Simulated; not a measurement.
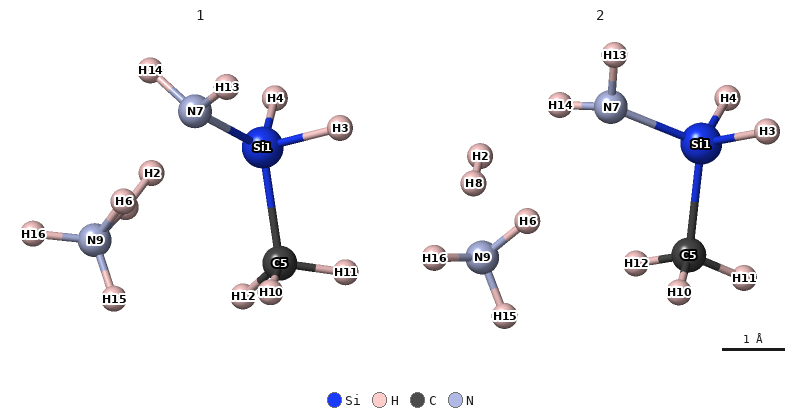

Two geometries of CH$_{12}$N$_{2}$Si (started from a transition state, displaced along its imaginary mode), drawn at one scale. One is the start of a relaxation, the other its converged end. A ball-and-stick model, seen at a tilt.

These are results of RKS PBE0-D4/def2-TZVP, not measurements. Set-up: force threshold 0.005 eV/Å; at most 200 steps.

> Which geometry has the lower energy?

Structure 2 is the relaxed one. The energy falls by 1.533 eV in 26 accepted moves (27 points after the start). The largest force component goes from 3.8 to 0.0017 eV/Å. The line search rejected the trial step at point 26 of the run, counted from 0. The atom that moves furthest after the best rigid fit is H2 (1.44 Å). By element the largest moves are H 1.44 Å, Si 0.71 Å, N 0.46 Å, C 0.21 Å. Some distances before and after: Si1–H2 2.026 → 4.092 Å, H8–N9 1.407 → 2.569 Å, H2–H8 0.885 → 0.752 Å, H6–N9 0.933 → 1.016 Å. Bond angles that change, for instance: H3–Si1–C5 97.8° → 111.5°, H3–Si1–N7 95.2° → 105.9°, C5–Si1–N7 119.0° → 109.7°.

Cost: the PBE0-D4/def2-TZVP run behind this (16 atoms in its input) took 47 s on 8 threads of Arm Neoverse V1. Command: `dft run in.yaml --threads 8 --pin off --events-out ev --progress --plain --max-ram 19148MiB`. The host was shared, so the time is rough. The program was a development build.
